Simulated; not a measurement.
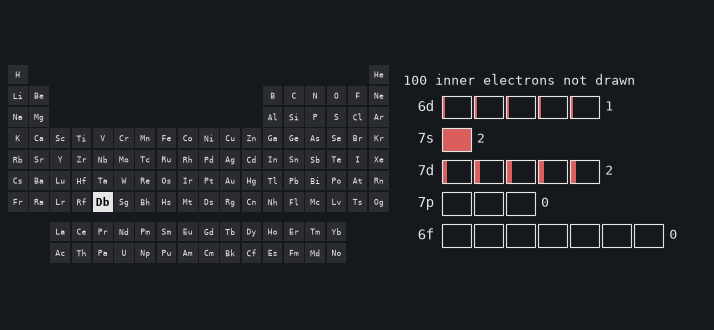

*Left, the place of dubnium in the periodic table; right, the outer shells as the input fills them: a box for each of the 2l + 1 orbitals, shaded by the share of the shell that is filled, with the electron count at the right.*

## Db: atomic calculation

Atomic dubnium (Db) in the configuration [Rn] 5f14 6d1 7s2 7d2 (high spin). Computed at this level: scalar-relativistic Kohn-Sham, Wu-Cohen GGA, spin-polarised, spherical densities, point nucleus (the in-house radial solver).

### Input
```
Z 105
configuration [Rn] 5f14 6d1 7s2 7d2 7p0 6f0
relativity scalar-relativistic
functional wc,pbe
spin polarised
nucleus point
c 137.035999084
```

Energies in input and log are in hartree, lengths in bohr.

Hardware: 1 CPU thread, shared host.

The run was one of a batch that the task file lists, launched with:
```bash
python <driver script> task.json out
```

### Output
```
1s      1   1.0000       -5967.18757061
2s      1   1.0000       -1178.01008102
2p      1   3.0000        -919.14139245
3s      1   1.0000        -309.82149843
3p      1   3.0000        -240.12790059
3d      1   5.0000        -192.70908207
4s      1   1.0000         -85.25584510
4p      1   3.0000         -62.68201803
4d      1   5.0000         -44.61177320
4f      1   7.0000         -26.93945645
5s      1   1.0000         -20.76130499
5p      1   3.0000         -13.41799828
5d      1   5.0000          -7.06912452
5f      1   7.0000          -1.27534533
6s      1   1.0000          -3.52019825
6p      1   3.0000          -1.76556982
6d      1   1.0000          -0.44593037
7s      1   1.0000          -0.51349233
7d      1   2.0000          -0.04959811
7p      1   0.0000          -0.22114545
6f      1   0.0000          -0.00150534
1s      2   1.0000       -5967.18761602
2s      2   1.0000       -1178.00920377
2p      2   3.0000        -919.14060008
3s      2   1.0000        -309.82128240
3p      2   3.0000        -240.12768061
3d      2   5.0000        -192.70856550
4s      2   1.0000         -85.25518296
4p      2   3.0000         -62.68141165
4d      2   5.0000         -44.61104952
4f      2   7.0000         -26.93879637
5s      2   1.0000         -20.75972175
5p      2   3.0000         -13.41663055
5d      2   5.0000          -7.06767234
5f      2   7.0000          -1.27021667
6s      2   1.0000          -3.51070382
6p      2   3.0000          -1.74728249
6d      2   0.0000          -0.41979312
7s      2   1.0000          -0.48838333
7d      2   0.0000          -0.00754815
7p      2   0.0000          -0.19994256
6f      2   0.0000           0.00027128
Etot -39516.778099570525
Ekin 50221.64627820434
Encl -103449.67501317523
Eh 14312.777687155747
Exc -601.5270517553759
err 7.78399821612242e-09
it 16
```

### Slater integrals of the outer shells (hartree)

```csv
integral,value
"F0(7d,7d)",0.1211
"F2(7d,7d)",0.0668
"F4(7d,7d)",0.0452
"F0(7d,6d)",0.1542
"F2(7d,6d)",0.0272
"F4(7d,6d)",0.0108
"G0(7d,6d)",0.0057
"G2(7d,6d)",0.0072
```

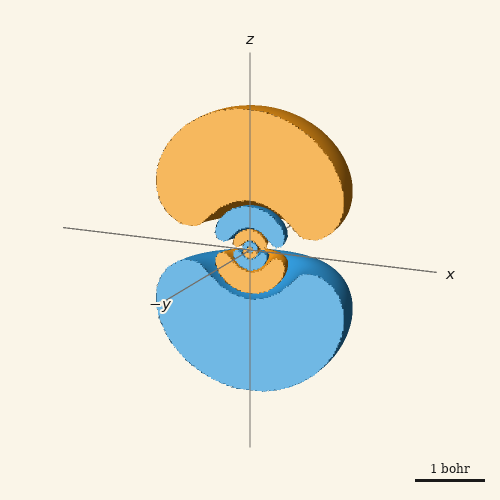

*One occupied orbital of down spin is shown. The surface of constant |ψ| that holds about 85 % of the electron is drawn, orange where ψ is positive and blue where it is negative, with the half in front of the xz plane cut away and the cut face painted. The radial function comes from the spherical calculation and is multiplied by a real spherical harmonic; the overall sign is chosen so that the largest lobe of P(r) is positive; at the scalar-relativistic level it is the large component.*

It is 6p(z) of down spin. It has the nodal plane xy and 4 radial nodes, at r = 0.0497, 0.141, 0.317 and 0.695 bohr; only the outer 3 can be made out at this scale. The outermost maximum of P² lies at 1.24 bohr, ⟨r⟩ = 1.40 bohr, 90 % of the charge lies within 2.01 bohr, and the eigenvalue is −47.5 eV, with 3 electrons in the shell for this spin.

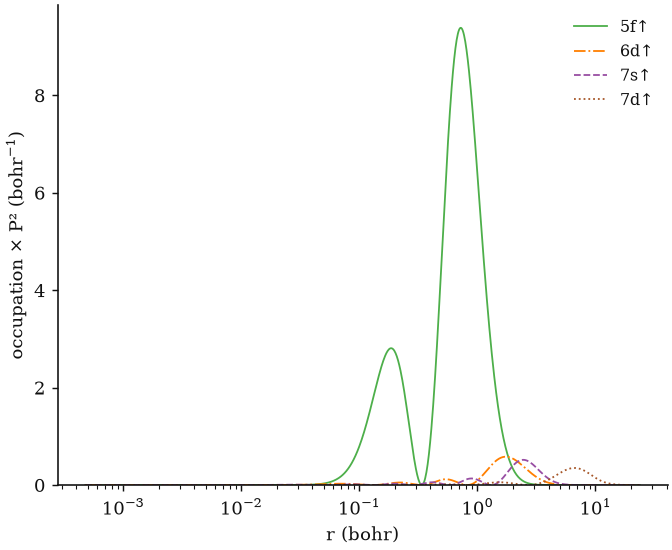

*The radial probability densities P² of 7s up, 6d up, 7d up and 5f up, each times its occupation.*

5f up: outer maximum at 0.722 bohr, ⟨r⟩ = 0.897 bohr, 1 node, eigenvalue −34.7 eV; 6d up: outer maximum at 1.74 bohr, ⟨r⟩ = 2.14 bohr, 3 nodes, eigenvalue −12.1 eV; 7s up: outer maximum at 2.44 bohr, ⟨r⟩ = 2.74 bohr, 6 nodes, eigenvalue −14.0 eV; 7d up: outer maximum at 6.64 bohr, ⟨r⟩ = 7.45 bohr, 4 nodes, eigenvalue −1.35 eV.

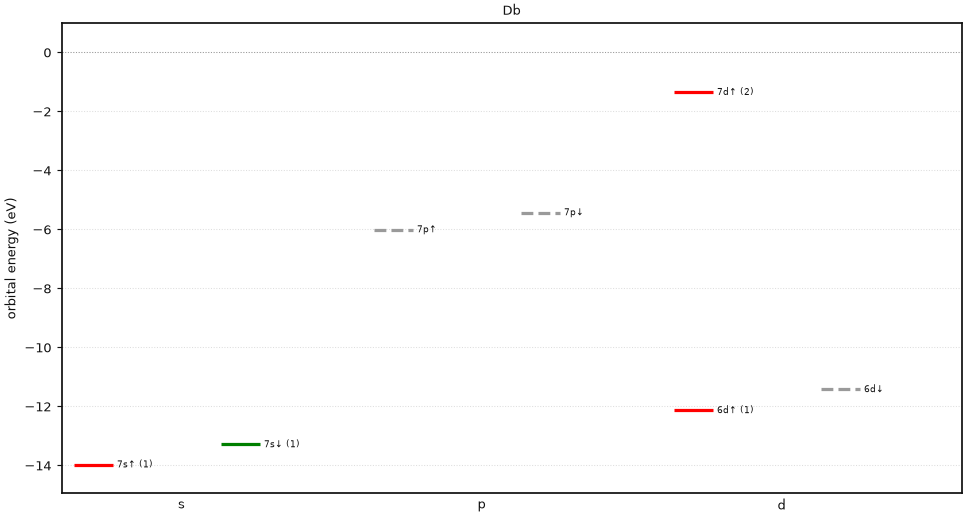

*The outer levels are drawn by angular momentum (occupations in brackets, up spins at the left of each column and down spins at the right, empty levels dashed).*

The highest occupied level is 7d up at −1.35 eV. From the top down the occupied levels run 7d up (−1.35 eV), 6d up (−12.1 eV), 7s down (−13.3 eV), 7s up (−14.0 eV). The lowest empty level drawn is 6d down at −11.4 eV. The largest exchange splitting (down less up) among the shells drawn in both spins is that of 6d, 0.711 eV. The order isn't aufbau: the empty 6d down, 7p up and 7p down levels lie under the highest occupied one.

### Summary

```
                       quantity                 value
                        outcome             converged
                   total energy   −39516.7781 hartree
                 kinetic energy    50221.6463 hartree
        electron–nucleus energy  −103449.6750 hartree
                 Hartree energy    14312.7777 hartree
    exchange–correlation energy   −601.527052 hartree
radius at density 0.001 e/bohr³             5.04 bohr
                 SCF iterations                    16
                      wall time                0.62 s
```
